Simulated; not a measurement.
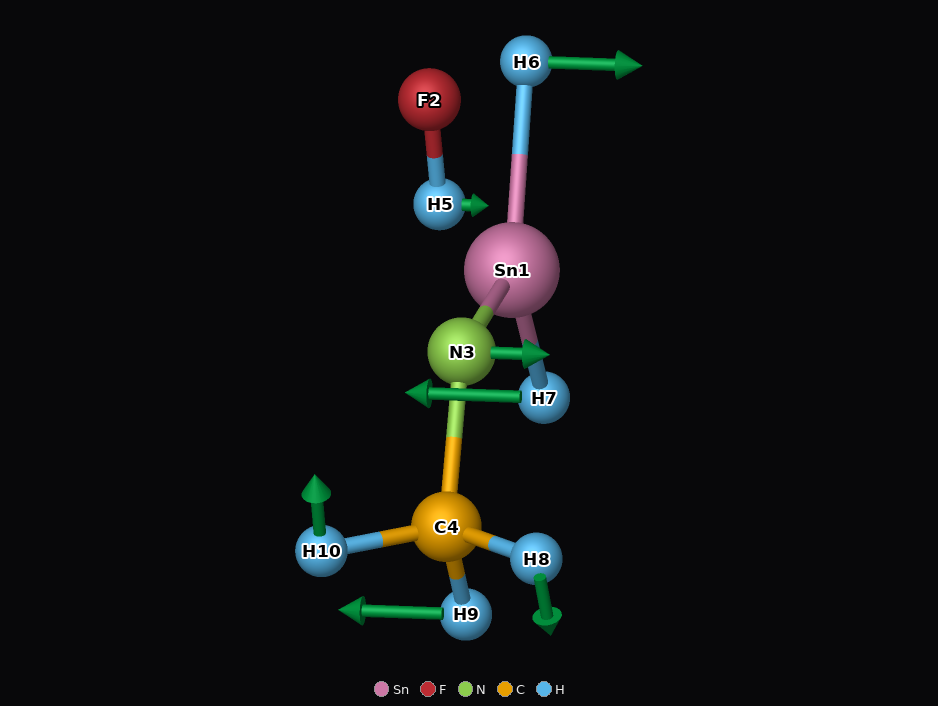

The arrows show one normal mode. Harmonic vibrations computed with RKS PBE0-D4/def2-TZVP, core potentials on Sn at a stationary point of the same level.

Q: Estimate its harmonic wavenumber.

A: 85 cm⁻¹; it is mode 2 of 24 counted from the lowest.

The PBE0-D4/def2-TZVP vibrational analysis behind this (10 atoms in its input) took 1.7 min (wall time) on 4 threads of Arm Neoverse V2. The host was shared, so the time is rough. The program was a development build.
